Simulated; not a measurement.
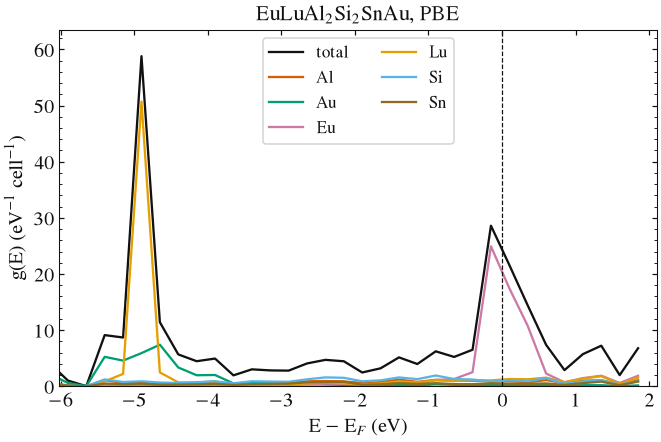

Density of states. Energies are counted from the Fermi level. The partial curves are projected on Löwdin-orthogonalised atomic shells.

System: EuLuAl2Si2SnAu (interface cell), 8 atoms in the cell.

DFT with PBE, PAW plane waves, no spin polarisation, 3×4×3 k mesh.

> Metal or insulator, and how many states lie at the Fermi level?

It is a metal. The density of states at the Fermi level is about 25 per eV and cell (mean within 0.25 eV), or 3.1 per atom.

> Where is the tallest peak in the window, and which states make it?

The tallest peak in the window is at −4.9 eV; by projected weight it is Lu (85 %).

> What carries the states at the Fermi level?

By projected weight, the states within 0.3 eV of the Fermi level are Eu (85 %).

The open f shell carries no moment in this run, so this isn't likely the ground state. This magnetic state lies 866 meV an atom above the lowest one found. The atoms aren't at rest in this cell (largest force 6.2 eV/Å), so the relaxed material can differ. Spin-orbit coupling is left out, which matters for Au and others.

The run behind this (8 atoms in its input) took 2.8 min of wall time on one thread (processor not recorded). Launch command: `dft run input.yaml --threads 1 --pin off --max-ram 2560MiB --backend cpu --events-out ev --progress --plain --runs-dir out`. The program was a development build.
